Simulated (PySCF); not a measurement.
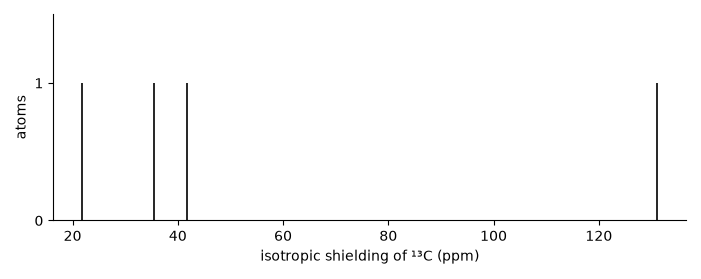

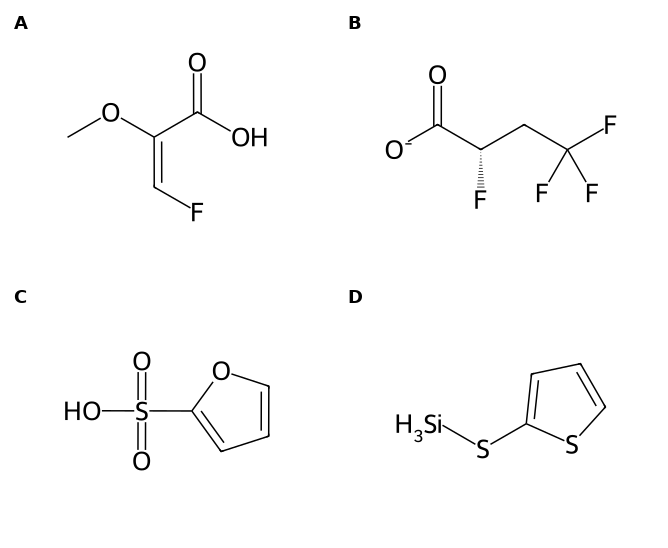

The sticks are computed shieldings of one of the molecules, for one fixed geometry (GFN2-xTB) with near-equal lines merged to their mean. Low shielding means a high chemical shift. Method: GIAO PBE0/pcSseg-1 NMR shielding, non-relativistic, gas phase (PySCF 2.14.0).

### Which molecule gives this pattern?

A, `CO/C(=C/F)C(=O)O`. Its 4 C atoms give lines at 21.8, 35.5, 41.8, 131.1 ppm.

The geometry is semi-empirical. Around Si such bond lengths and angles can be off by a tenth of an ångström or more and by several degrees, and values that hang on the shape move with them.

Cost: 4 timed runs behind this (PBE0/pcSseg-1 NMR shielding; inputs of 13 atoms) needed 19 to 25 s of wall time each, on one thread (processor not recorded).
